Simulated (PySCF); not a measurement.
# C5H4F4O: what the fields show

```xyz
14

F    -0.6848    2.3063    0.5267
C    -0.8019    1.0081    0.2350
C    -1.8172    0.2001    0.5174
O    -1.6427   -1.0617    0.0612
C    -0.3888   -1.1264   -0.6208
C     0.2834    0.2568   -0.4974
C     1.5813    0.1825    0.3096
F     2.4723   -0.6274   -0.2901
F     1.3921   -0.3076    1.5399
F     2.1722    1.3707    0.4413
H    -2.7351    0.4004    1.0354
H    -0.5820   -1.3949   -1.6626
H     0.2099   -1.9158   -0.1572
H     0.5408    0.7082   -1.4608
```

Geometry: GFN2-xTB.

The calculation used PBE0/pcSseg-1, SCF density, gas phase, non-relativistic in PySCF.

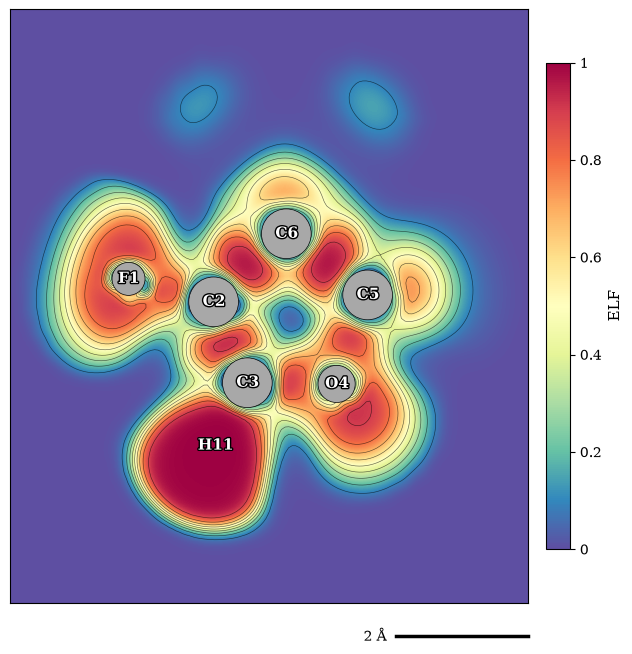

Figure 1. Electron localisation function on the plane of atoms C2, C3 and H11. Grey discs cover the atomic cores.

Q: What does the map show?

A:
- Atoms in the plane: F, C, O and H.
- C–C (1.33 Å): the ELF peaks at about 0.90 between the atoms: a short, multiple covalent bond.
- C–F (1.34 Å): the ELF peaks at about 0.85 between the atoms (a shared but strongly polarised pair).
- C–O (1.35 Å): the ELF peaks at about 0.90 between the atoms: a shared but strongly polarised pair.
- C–H (1.07 Å): the ELF climbs to about 1 towards the hydrogen, as it does in any bond to H; an ordinary covalent bond to hydrogen.
- C–O (1.43 Å): the ELF peaks at about 0.90 between the atoms: a shared but strongly polarised pair.
- The ELF also peaks beside O4 and F1, away from the bonds: lone-pair regions.

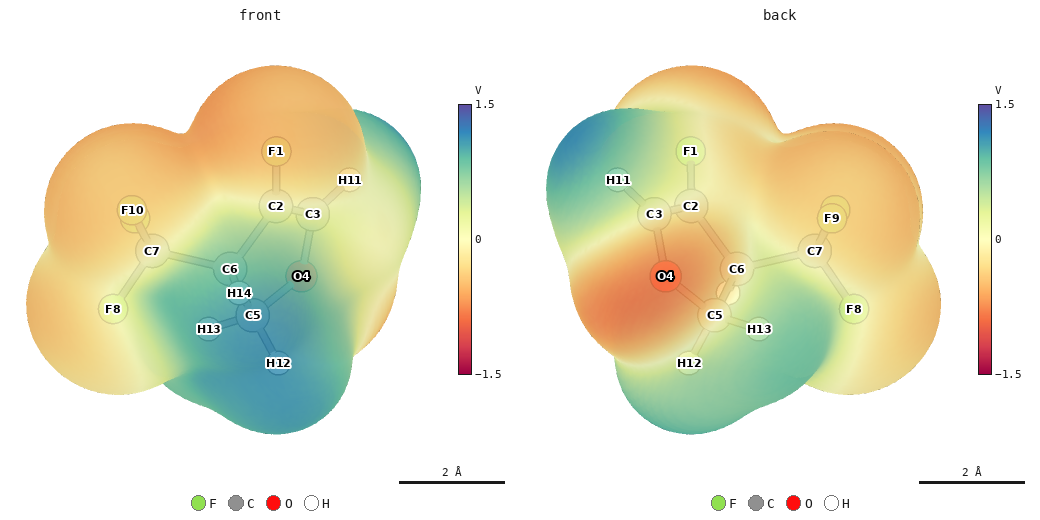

Figure 2. The electrostatic potential painted on the density surface at 0.001 e/bohr³, seen from the front and from behind; the colour scale runs from red (negative) to blue (positive).

Q: Where is the surface potential most negative and most positive?

A: The most negative region (about −0.8 V) lies over O4, the most positive (about +1.1 V) over the C and H atoms.

Run time: the PBE0/pcSseg-1 NMR shielding run behind this (14 atoms in its input) took 36 s (wall time) on one thread of Arm Neoverse V2, with a peak memory of 0.84 GiB. The host was shared with other jobs.
